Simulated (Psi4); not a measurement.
**SiHBrO: single-point calculation**

- system: SiHBrO
- method: B3LYP/cc-pVTZ, RKS (Psi4 1.11)

The geometry comes from this level: PBE0-D4/def2-TZVP.

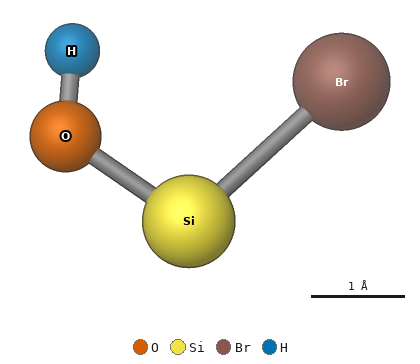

*The input geometry (ball-and-stick view, seen at a tilt).*

Input (brhosi.py)
```python
import psi4

psi4.set_memory('1600 MB')
psi4.set_num_threads(1)
psi4.set_output_file('psi4.out', False)

molecule = psi4.geometry("""
O     -0.885200     0.465100    -0.454500
Si    -0.590500    -0.799600     0.539800
Br     1.692600    -0.725200     0.691600
H     -0.161400     0.999400    -0.797200
symmetry c1
""")

psi4.set_options(dict(basis='cc-pVTZ', reference='rks', scf_type='df', guess='gwh'))

E, wfn = psi4.energy("b3lyp", return_wfn=True)
print('E =', round(E, 9))
```

Command:
```bash
python brhosi.py
```

The program's output
```
Psi4 1.11 release

   => Loading Basis Set <=

    Name: CC-PVTZ
    Role: ORBITAL
    Keyword: BASIS

         ---------------------------------------------------------
                                   SCF
                              RKS Reference
                        1 Threads,   1525 MiB Core
         ---------------------------------------------------------

  ==> Geometry <==

    Molecular point group: c1
    Full point group: C1

    Geometry (in Angstrom), charge = 0, multiplicity = 1:

       Center              X                  Y                   Z               Mass
    ------------   -----------------  -----------------  -----------------  -----------------
         O           -1.714393680139     1.039406861961    -0.951753696867    15.994914619570
         SI          -1.419693680139    -0.225293138039     0.042546303133    27.976926534650
         BR           0.863406319861    -0.150893138039     0.194346303133    78.918337600000
         H           -0.990593680139     1.573706861961    -1.294453696867     1.007825032230

  Running in c1 symmetry.

  Rotational constants: A =      0.69244  B =      0.09310  C =      0.08206 [cm^-1]
  Rotational constants: A =  20758.75868  B =   2790.96600  C =   2460.19818 [MHz]
  Nuclear repulsion =  211.840014137076139

  Charge       = 0
  Multiplicity = 1
  Electrons    = 58
  Nalpha       = 29
  Nbeta        = 29

  ==> Algorithm <==

  SCF Algorithm Type is DF.
  DIIS enabled.
  MOM disabled.
  Fractional occupation disabled.
  Guess Type is GWH.
  Energy threshold   = 1.00e-06
  Density threshold  = 1.00e-06
  Integral threshold = 1.00e-12

  ==> Primary Basis <==

  Basis Set: CC-PVTZ
    Blend: CC-PVTZ
    Number of shells: 43
    Number of basis functions: 121
    Number of Cartesian functions: 138
    Spherical Harmonics?: true
    Max angular momentum: 3

  ==> DFT Potential <==

   => LibXC <=

    Version 7.1.2

   => Composite Functional: B3LYP <=

    B3LYP Hyb-GGA Exchange-Correlation Functional

    Deriv               =              1
    GGA                 =           TRUE
    Meta                =          FALSE

    Exchange Hybrid     =           TRUE
    MP2 Hybrid          =          FALSE

   => Exchange Functionals <=

    0.0800   Slater exchange
    0.7200         Becke 88

   => Exact (HF) Exchange <=

    0.2000               HF

   => Correlation Functionals <=

    0.1900   Vosko, Wilk & Nusair (VWN5_RPA)
    0.8100   Lee, Yang & Parr

   => LibXC Density Thresholds  <==

    XC_HYB_GGA_XC_B3LYP:  1.00E-15

   => Molecular Quadrature <=

    Radial Scheme          =       TREUTLER
    Pruning Scheme         =           NONE
    Nuclear Scheme         =       TREUTLER

    Blocking Scheme        =         OCTREE
    BS radius alpha        =              1
    Pruning alpha          =              1
    Radial Points          =             75
    Spherical Points       =            302
    Total Points           =          85755
    Total Blocks           =            708
    Max Points             =            255
    Max Functions          =            121
    Weights Tolerance      =       1.00E-15

   => Loading Basis Set <=

    Name: (CC-PVTZ AUX)
    Role: JKFIT
    Keyword: DF_BASIS_SCF

  ==> Integral Setup <==

  DFHelper Memory: AOs need 0.052 GiB; user supplied 0.855 GiB.
  SCF_SUBTYPE=INCORE selected. In-core MEM_DF algorithm will be used.
  Using in-core AOs.

  ==> MemDFJK: Density-Fitted J/K Matrices <==

    J tasked:                   Yes
    K tasked:                   Yes
    wK tasked:                   No
    Memory [MiB]:               875
    Algorithm:                 Core
    Schwarz Cutoff:           1E-12
    Mask sparsity (%):       0.3688
    Fitting Condition:        1E-10

   => Auxiliary Basis Set <=

  Basis Set: (CC-PVTZ AUX)
    Blend: CC-PVTZ-JKFIT
    Number of shells: 123
    Number of basis functions: 437
    Number of Cartesian functions: 545
    Spherical Harmonics?: true
    Max angular momentum: 4

  Cached 100.0% of DFT collocation blocks in 0.263 [GiB].

  Minimum eigenvalue in the overlap matrix is 2.1117964855E-03.
  Reciprocal condition number of the overlap matrix is 4.1457303530E-04.
    Using symmetric orthogonalization.

  ==> Pre-Iterations <==

  SCF Guess: Generalized Wolfsberg-Helmholtz applied to core Hamiltonian.

   -------------------------------------------------------
    Irrep   Nso     Nmo     Nalpha   Nbeta   Ndocc  Nsocc
   -------------------------------------------------------
     A        121     121      29      29      29       0
   -------------------------------------------------------
    Total     121     121      29      29      29       0
   -------------------------------------------------------

  ==> Iterations <==

                           Total Energy        Delta E     RMS |[F,P]|

   @DF-RKS iter   1: -2921.27051518096778   -2.92127e+03   5.92280e-02 ADIIS/DIIS
   @DF-RKS iter   2: -2736.37801892972902    1.84892e+02   1.16739e-01 ADIIS
   @DF-RKS iter   3: -2917.17304583195664   -1.80795e+02   4.38371e-02 ADIIS/DIIS
   @DF-RKS iter   4: -2933.34995805898461   -1.61769e+01   2.31252e-02 ADIIS/DIIS
   @DF-RKS iter   5: -2936.18321266177691   -2.83325e+00   2.25934e-02 ADIIS/DIIS
   @DF-RKS iter   6: -2937.95481061417286   -1.77160e+00   1.30955e-02 ADIIS/DIIS
   @DF-RKS iter   7: -2939.25877309907946   -1.30396e+00   6.99706e-03 ADIIS/DIIS
   @DF-RKS iter   8: -2939.65156297276189   -3.92790e-01   1.82558e-03 ADIIS/DIIS
   @DF-RKS iter   9: -2939.67462500545571   -2.30620e-02   6.58257e-04 ADIIS/DIIS
   @DF-RKS iter  10: -2939.67836598387566   -3.74098e-03   1.20700e-04 ADIIS/DIIS
   @DF-RKS iter  11: -2939.67850166500284   -1.35681e-04   2.89066e-05 DIIS
   @DF-RKS iter  12: -2939.67850802036537   -6.35536e-06   9.77249e-06 DIIS
   @DF-RKS iter  13: -2939.67850857800431   -5.57639e-07   1.42637e-06 DIIS
   @DF-RKS iter  14: -2939.67850859499504   -1.69907e-08   4.21243e-07 DIIS
  Energy and wave function converged.

  ==> Post-Iterations <==

   Electrons on quadrature grid:
      Ntotal   =   57.9999920218 ; deviation = -7.978e-06

    Orbital Energies [Eh]
    ---------------------

    Doubly Occupied:

       1A   -482.854667     2A    -66.199378     3A    -62.503326
       4A    -56.317835     5A    -56.316842     6A    -56.316364
       7A    -19.165619     8A     -8.691829     9A     -6.515872
      10A     -6.512473    11A     -6.510992    12A     -5.334967
      13A     -3.695604    14A     -3.693470    15A     -3.689170
      16A     -2.632291    17A     -2.631412    18A     -2.630268
      19A     -2.627493    20A     -2.627385    21A     -1.039495
      22A     -0.773981    23A     -0.583578    24A     -0.455045
      25A     -0.388217    26A     -0.380111    27A     -0.311058
      28A     -0.306371    29A     -0.269662

    Virtual:

      30A     -0.085205    31A     -0.009879    32A      0.019893
      33A      0.060935    34A      0.154145    35A      0.187506
      36A      0.196105    37A      0.197797    38A      0.224563
      39A      0.235721    40A      0.254202    41A      0.272459
      42A      0.278848    43A      0.284353    44A      0.351826
      45A      0.373553    46A      0.394983    47A      0.409436
      48A      0.462136    49A      0.504390    50A      0.519589
      51A      0.553905    52A      0.610636    53A      0.658631
      54A      0.678257    55A      0.748018    56A      0.775949
      57A      0.842575    58A      0.921217    59A      0.931553
      60A      0.933734    61A      0.961052    62A      1.020606
      63A      1.039716    64A      1.069075    65A      1.105116
      66A      1.132481    67A      1.154865    68A      1.170927
      69A      1.298466    70A      1.339199    71A      1.426766
      72A      1.481814    73A      1.488955    74A      1.514207
      75A      1.535086    76A      1.589180    77A      1.600639
      78A      1.648738    79A      1.713288    80A      1.738471
      81A      1.743545    82A      1.765294    83A      1.825844
      84A      1.831161    85A      1.877093    86A      1.881139
      87A      1.937298    88A      1.990404    89A      2.031979
      90A      2.068439    91A      2.173425    92A      2.203803
      93A      2.325129    94A      2.632225    95A      2.753441
      96A      3.079756    97A      3.195565    98A      3.216436
      99A      3.367380   100A      3.440668   101A      3.699815
     102A      3.729815   103A      3.821125   104A      4.032625
     105A      4.097926   106A      4.351565   107A      4.516115
     108A      4.906143   109A      5.139633   110A      5.154711
     111A      5.398632   112A      5.436620   113A      6.357988
     114A      6.457421   115A      6.503167   116A      6.508934
     117A      6.608993   118A      6.658414   119A      6.981916
     120A      7.152542   121A     10.945965

    Final Occupation by Irrep:
              A
    DOCC [    29 ]
    NA   [    29 ]
    NB   [    29 ]

  @DF-RKS Final Energy: -2939.67850859499504

   => Energetics <=

    Nuclear Repulsion Energy =            211.8400141370761389
    One-Electron Energy =               -4510.3566418799418898
    Two-Electron Energy =                1456.3948457988985865
    DFT Exchange-Correlation Energy =     -97.5567266510276170
    Empirical Dispersion Energy =           0.0000000000000000
    VV10 Nonlocal Energy =                  0.0000000000000000
    Total Energy =                      -2939.6785085949950371

Computation Completed

Properties will be evaluated at   0.000000,   0.000000,   0.000000 [a0]

Properties computed using the SCF density matrix

 Multipole Moments:

 ------------------------------------------------------------------------------------
     Multipole            Electronic (a.u.)      Nuclear  (a.u.)        Total (a.u.)
 ------------------------------------------------------------------------------------

 L = 1.  Multiply by 2.5417464519 to convert [e a0] to [Debye]
 Dipole X            :          8.0629460           -8.2434265           -0.1804805
 Dipole Y            :         -2.4539877            2.7469021            0.2929144
 Dipole Z            :          2.6141727           -2.8548365           -0.2406638
 Magnitude           :                                                    0.4198704

 ------------------------------------------------------------------------------------

	total time  =          7 seconds =       0.12 minutes
```

Standard output
```
E = -2939.678508595
```

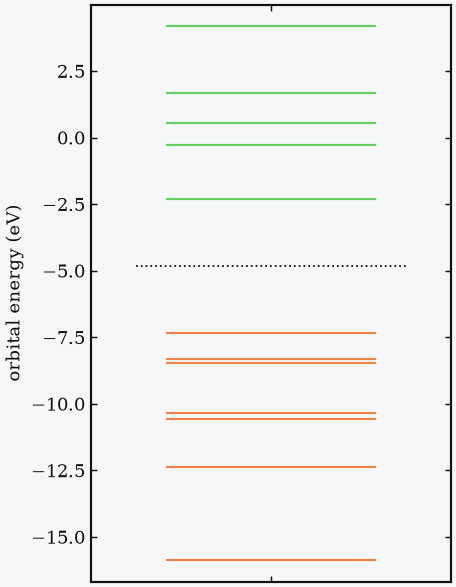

*Orbital energies near the frontier; the dotted line parts filled from empty levels, and levels within 0.02 eV of each other stand side by side.*

Highest filled −7.34 eV, lowest empty −2.32 eV, 5.02 eV apart.

Results in brief

| quantity | value |
| --- | --- |
| outcome | converged |
| total energy | −2939.678509 hartree |
| basis functions | 121 |
| HOMO | −7.34 eV |
| LUMO | −2.32 eV |
| dipole moment | 1.07 D |
| hardware | 1 thread of Intel Xeon (Granite Rapids), 12 GiB of memory available, shared host |
| wall time | 7.5 s |
| peak memory | 0.58 GiB |
